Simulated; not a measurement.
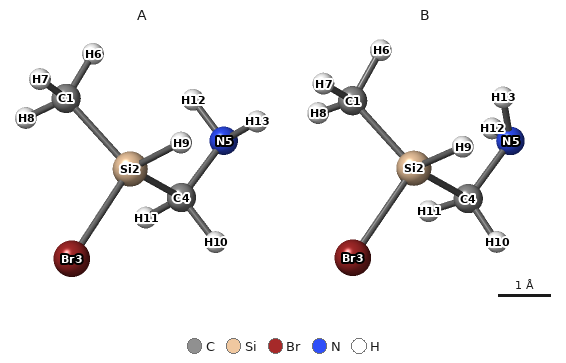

Two geometries of C2H8BrNSi, drawn at one scale. One is the start of a relaxation, the other its converged end. The picture is a ball-and-stick view, seen from a free direction.

All numbers below come from RKS PBE-D4/def2-SVP. (no spin polarisation; force threshold 0.015 eV/Å; at most 40 steps)

Which of the two is the end point?

Structure A is the relaxed one. The run was meant to prepare an end point of a later path (inversion) calculation, from a guessed geometry; whether the relaxed structure still is that end point isn't judged here. H13 moves most after the best rigid fit: 0.85 Å. By element the largest moves are H 0.85 Å, Br 0.20 Å, N 0.11 Å, C 0.11 Å, Si 0.03 Å. Among the contacts that change: C1–Si2 1.796 → 1.885 Å, C4–H10 1.033 → 1.111 Å, Si2–Br3 2.208 → 2.265 Å, C1–H6 1.164 → 1.110 Å. Bond angles that change, for instance: Si2–C4–H11 103.8° → 110.4°, H10–C4–H11 111.5° → 105.3°, H6–C1–H7 103.0° → 107.9°. Among other motions, groups turn about C4–N5 by about 55°. The energy falls by 55.1 kJ/mol in 8 accepted moves (9 points after the start). Largest force component: 3.9 eV/Å at the start, 0.012 eV/Å at the end. The line search rejected the trial step at point 6 of the run, counted from 0. The run took 34 s on 2 threads of Arm Neoverse V2, with other jobs on the host, peak memory 0.18 GiB.
